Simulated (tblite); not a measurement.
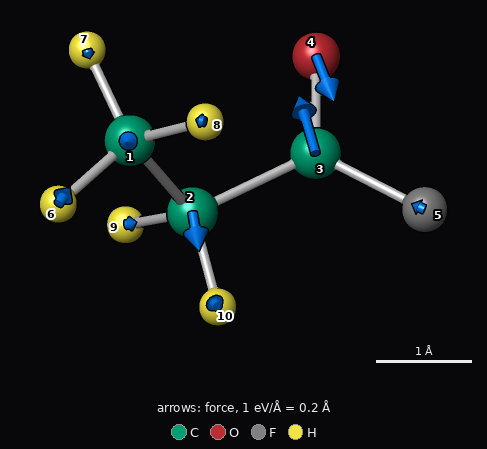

Starting geometry of C3H5FO with the computed forces as blue arrows. A ball-and-stick model, seen at a tilt.

Method: tblite, GFN2-xTB geometry optimisation, gas phase. 

Is this structure relaxed? If not, where do the atoms go?

It isn't relaxed: the largest force vector, on C3, is 4.02 eV/Å. The final displacements have little in common with the starting forces (cosine between the two patterns 0.22). The largest move after the best rigid fit is that of F5, 0.71 Å. By element the largest moves are F 0.71 Å, O 0.57 Å, H 0.29 Å, C 0.14 Å. Near-neighbour distances that change, for instance: C3–O4 1.227 → 1.179 Å, C1–H6 1.133 → 1.086 Å, C1–H8 1.109 → 1.087 Å, C1–H7 1.100 → 1.087 Å. Among the angles between lasting bonds that change: C2–C3–O4 119.8° → 130.5°, C2–C3–F5 118.4° → 110.6°, C1–C2–H10 102.9° → 109.4°. Among other motions, groups turn about C2–C3 by about 40°. The energy falls by 0.393 eV in 75 geometry steps. Cost: 0.19 s on 1 thread of Arm Neoverse V2, on a shared host.
